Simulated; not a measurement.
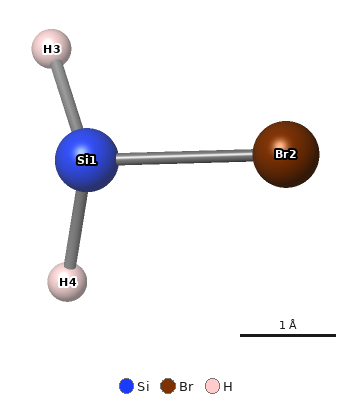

Fig. 1: The input geometry (ball-and-stick view, seen at an oblique angle; atoms are numbered from 1 in the order of the input). Bond lengths as drawn: Br–Si 2.16 Å and H–Si 1.53 to 1.54 Å.

# Single-point calculation, with input and output: SiH2Br

System: SiH2Br, multiplicity 4, SMILES [SiH2]Br.
Method: BHLYP/6-311G*, UKS, dispersion D3(BJ)-ATM, sfX2C.

The geometry is that of the parent species in another charge or spin state. The geometry: force field.

Input file:
```yaml
crystal:
  periodic: [false, false, false]
  atoms:
    - {symbol: Si, position_ang: [-0.073600, -0.281100, -0.397000]}
    - {symbol: Br, position_ang: [1.693000, -0.326100, 0.851700]}
    - {symbol: H, position_ang: [-1.325900, -0.624800, 0.403000]}
    - {symbol: H, position_ang: [-0.238000, 1.171700, -0.878000]}
basis:
  gaussian:
    orbitals: 6-311Gs.json
    fitting: {mean_field: def2-universal-jkfit}
    final_grid: {core_spheres: 3, valence_spheres: 3, degree: 7}
magnetization: {spin_polarized: true, initial_magnetization: 3}
hamiltonian: {xc: {name: BHLYP}, dispersion: d3bjatm, pseudopotentials: {relativity: scalar}}
accuracy: high
scf: {lower_state_search: standard}
```

Launched with:
```bash
dft run in.yaml --threads 1 --pin off --max-ram 2610MiB --events-out events.jsonl --progress --plain --runs-dir runs
```

Output:
```
Functional definition: BHLYP
  name "BHLYP"
  parameter a = 0.5
  exchange = (1 - a)*b88_x + a*exact_x
  correlation = lyp_c
430 factors; integrals over basis functions are off by at most 1.1e0 eV
mean field evaluation 1: about -78736.6522 eV, gradient 1.0e1 eV
mean field evaluation 2: about -78736.7189 eV, gradient 1.2e1 eV
mean field evaluation 4: about -78737.5817 eV, gradient 8.8e-1 eV
mean field evaluation 8: about -78737.6089 eV, gradient 1.0e-1 eV
mean field evaluation 16: about -78737.6092 eV, gradient 1.5e-3 eV
mean field evaluation 32: about -78737.6092 eV, gradient 6.5e-7 eV
mean field -78737.60920476 eV, -2893.5537680066 hartree, gradient 9.1e-8 eV, S^2 3.758441; 4 other end points of the search recorded, 0 dependent functions left out
reference -78737.60923438 eV, -2893.5537690949 hartree; 27, 24 occupied and 50, 53 virtual orbitals, 430 factors
Total energy: -78737.74391239 eV, -2893.5587184205 hartree
Relativity: scalar
```

Key numbers:

```json
{"quantity": "outcome", "value": "converged"}
{"quantity": "total energy", "value": "−2893.558718 hartree"}
{"quantity": "SCF energy", "value": "−2893.553769 hartree"}
{"quantity": "dispersion energy", "value": "−0.004949 hartree"}
{"quantity": "basis functions", "value": "77"}
{"quantity": "⟨S²⟩", "value": "3.758"}
{"quantity": "SCF solution under orbital rotations", "value": "stable"}
{"quantity": "hardware", "value": "1 thread of Intel Xeon (Granite Rapids), 128 GiB of memory available, shared host"}
{"quantity": "wall time", "value": "2.1 s"}
{"quantity": "peak memory", "value": "0.16 GiB"}
```

Settings chosen away from the usual ones: partner set to other spin (from base). Notes on the run: basis not made for relativity.
